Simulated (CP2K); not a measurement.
**GFN1-xTB run of NF3 (nitrogen trifluoride)**

What is the vertical ionisation energy of NF3 (nitrogen trifluoride) at GFN1-xTB? 

Program for the calculation: CP2K 2026.2.

## 1. The structure to begin with

NF3 has 4 atoms, charge 0, and is taken as a singlet. SMILES: `FN(F)F`. The shape is that of a PBE0-D4/def2-TZVP optimisation.

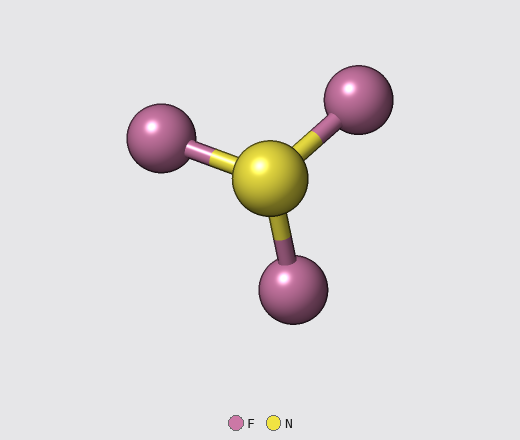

Viewed from a chosen angle; fluorine pink, nitrogen yellow.

## 2. The energy at GFN1-xTB

molecule.pdb

```
HETATM    1 F    MOL A   1       0.614   0.000   1.067  1.00  0.00           F
HETATM    2 N    MOL A   1       0.353  -0.074  -0.266  1.00  0.00           N
HETATM    3 F    MOL A   1      -0.636  -1.006  -0.312  1.00  0.00           F
HETATM    4 F    MOL A   1      -0.331   1.080  -0.488  1.00  0.00           F
END
```

molecule.inp

```
&GLOBAL
 PROJECT molecule
 RUN_TYPE ENERGY
 PRINT_LEVEL MEDIUM
&END GLOBAL

&FORCE_EVAL
 METHOD Quickstep
 &DFT
  CHARGE 0
  MULTIPLICITY 1
  &QS
   METHOD XTB
   EPS_DEFAULT 1.0E-10
   &XTB
    GFN_TYPE TBLITE
    &TBLITE
     METHOD GFN1
    &END TBLITE
    CHECK_ATOMIC_CHARGES F
   &END XTB
  &END QS
  &POISSON
   PERIODIC NONE
   POISSON_SOLVER ANALYTIC
  &END POISSON
  &SCF
   SCF_GUESS ATOMIC
   EPS_SCF 1.0E-06
   MAX_SCF 150
   ADDED_MOS 4
   &DIAGONALIZATION
    ALGORITHM STANDARD
   &END DIAGONALIZATION
   &MIXING
    METHOD DIRECT_P_MIXING
    ALPHA 0.4
   &END MIXING
  &END SCF
  &PRINT
   &MOMENTS
    PERIODIC F
    REFERENCE COM
    MAX_MOMENT 1
   &END MOMENTS
   &MO ON
    ENERGIES T
    OCCUPATION_NUMBERS T
    NDIGITS 6
    &EACH
     QS_SCF 0
    &END EACH
    ADD_LAST NUMERIC
   &END MO
   &HIRSHFELD OFF
   &END HIRSHFELD
  &END PRINT
 &END DFT
 &SUBSYS
  &CELL
   ABC [angstrom] 17.3 18.1 17.6
   PERIODIC NONE
  &END CELL
  &TOPOLOGY
   COORD_FILE_NAME molecule.pdb
   COORD_FILE_FORMAT PDB
   CONN_FILE_FORMAT OFF
   &CENTER_COORDINATES
   &END CENTER_COORDINATES
  &END TOPOLOGY
 &END SUBSYS
&END FORCE_EVAL
```

The run is started by

```sh
$ OMP_NUM_THREADS=1 cp2k.psmp -i molecule.inp > molecule.out 2>&1
```

Log:

```text
CP2K| version string:                                       CP2K version 2026.2
[...]
 GLOBAL| Method name                                                        CP2K
[...]
 GLOBAL| Run type                                                         ENERGY
[...]
                             - Atoms:                                          4
[...]
                             - Spherical basis functions:                     16
[...]
 Number of electrons:                                                         26
[...]
  *** SCF run converged in     6 steps ***
[...]
  Fermi energy:                                                -0.22589981616840
[...]
 TB_DIPOLE| Moment [Debye]          1.07655059      -0.22578845      -0.81403687
 TB_DIPOLE| Derivative [a.u.]       0.00000000       0.00000000       0.00000000
[...]
 ENERGY| Total FORCE_EVAL ( QS ) energy [hartree]            -18.475035787061813
[...]
```

Wall time 0.26 s (1 thread of Arm Neoverse V1, shared host).

## 3. The doublet cation at the same level

molecule.pdb is that of step 2.

calc.inp

```
&GLOBAL
 PROJECT calc
 RUN_TYPE ENERGY
 PRINT_LEVEL MEDIUM
&END GLOBAL

&FORCE_EVAL
 METHOD Quickstep
 &DFT
  CHARGE 1
  MULTIPLICITY 2
  UNRESTRICTED_KOHN_SHAM T
  &QS
   METHOD XTB
   EPS_DEFAULT 1.0E-10
   &XTB
    GFN_TYPE TBLITE
    &TBLITE
     METHOD GFN1
    &END TBLITE
    CHECK_ATOMIC_CHARGES F
   &END XTB
  &END QS
  &POISSON
   PERIODIC NONE
   POISSON_SOLVER ANALYTIC
  &END POISSON
  ! self-consistent field
  &SCF
   SCF_GUESS ATOMIC
   EPS_SCF 1.0E-06
   MAX_SCF 150
   ADDED_MOS 4
   &DIAGONALIZATION
    ALGORITHM STANDARD
   &END DIAGONALIZATION
   &MIXING
    METHOD DIRECT_P_MIXING
    ALPHA 0.4
   &END MIXING
   &SMEAR ON
    METHOD FERMI_DIRAC
    ELECTRONIC_TEMPERATURE [K] 300
    FIXED_MAGNETIC_MOMENT 1.0
   &END SMEAR
  &END SCF
  &PRINT
   &MOMENTS
    PERIODIC F
    REFERENCE COM
    MAX_MOMENT 1
   &END MOMENTS
   &MO ON
    ENERGIES T
    OCCUPATION_NUMBERS T
    NDIGITS 6
    &EACH
     QS_SCF 0
    &END EACH
    ADD_LAST NUMERIC
   &END MO
   &HIRSHFELD OFF
   &END HIRSHFELD
  &END PRINT
 &END DFT
 ! atoms, cell and kinds
 &SUBSYS
  &CELL
   ABC 17.3 18.1 17.6
   PERIODIC NONE
  &END CELL
  &TOPOLOGY
   COORD_FILE_NAME molecule.pdb
   COORD_FILE_FORMAT PDB
   CONN_FILE_FORMAT OFF
   &CENTER_COORDINATES
   &END CENTER_COORDINATES
  &END TOPOLOGY
 &END SUBSYS
&END FORCE_EVAL
```

The run is started by

```sh
$ OMP_NUM_THREADS=1 cp2k.psmp -i calc.inp -o calc.out
```

Log:

```text
CP2K| version string:                                       CP2K version 2026.2
[...]
 GLOBAL| Method name                                                        CP2K
[...]
 GLOBAL| Run type                                                         ENERGY
[...]
                             - Atoms:                                          4
[...]
                             - Spherical basis functions:                     16
[...]
 Number of electrons:                                                         13
[...]
  *** SCF run converged in    12 steps ***
[...]
  Fermi energy:                                                -0.76728872937373
[...]
 TB_DIPOLE| Moment [Debye]          1.38859461      -0.29103362      -1.04812804
 TB_DIPOLE| Derivative [a.u.]       0.00000000       0.00000000       0.00000000
[...]
 ENERGY| Total FORCE_EVAL ( QS ) energy [hartree]            -17.763602787959218
[...]
```

It took 0.28 s on 1 thread of Arm Neoverse V1, shared host.

## 4. What came out

Level: GFN1-xTB.

| quantity | value |
| --- | --- |
| singlet NF3: total energy | -18.47504 Eh |
| singlet NF3: dipole moment (from atomic charges alone) | 1.37 D |
| singlet NF3: HOMO energy | -14.40 eV |
| singlet NF3: LUMO energy | -5.24 eV |
| singlet NF3: HOMO–LUMO gap | 9.16 eV |
| singlet NF3: dispersion energy | -1.14 kJ/mol |
| doublet cation: total energy | -17.76360 Eh |
| doublet cation: HOMO energy (highest over α and β) | -24.79 eV |
| doublet cation: LUMO energy (lowest over α and β) | -24.36 eV |
| doublet cation: dispersion energy | -1.14 kJ/mol |
| vertical ionisation energy (to the doublet cation) | 19.359 eV |

**Reading.** Removing an electron at fixed nuclei costs 19.36 eV (1868 kJ/mol). xTB total energies overstate such differences by several eV unless an empirical shift is taken off; none is applied here. The dipole (singlet NF3) comes from point charges on the atoms alone, without atomic dipoles, so it is partial.
